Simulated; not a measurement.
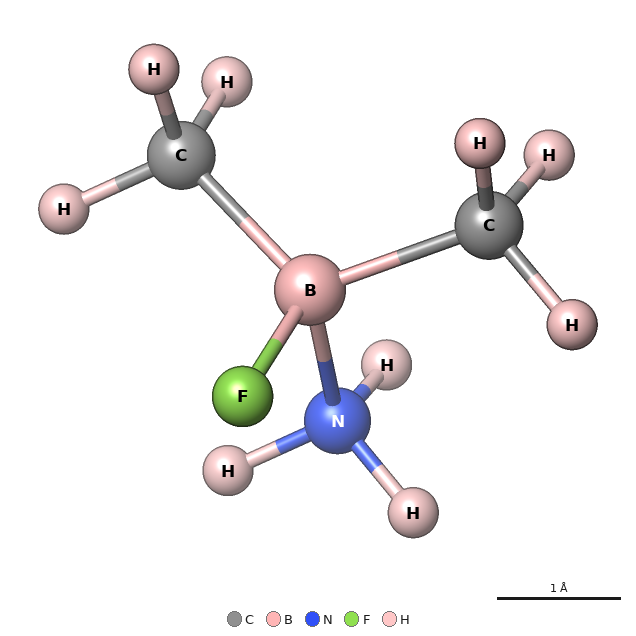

Distant atoms are faded towards the background colour. Computed geometry: PBE0-D4/def2-TZVP optimisation. Masses are those of the most abundant isotopes; constants are for the rigid equilibrium geometry.

Classify the rotor and give the rotational constants (MHz).

Answer. An asymmetric top (Cs): A = 4254, B = 4190, C = 3947 MHz. Ray's parameter κ is 0.58, nearer the oblate limit.

A run of the PBE0-D4/def2-TZVP relaxation behind this (14 atoms in its input) took 20 s (wall time) on 4 threads of Arm Neoverse V1. The host was shared, and the program was a development build.
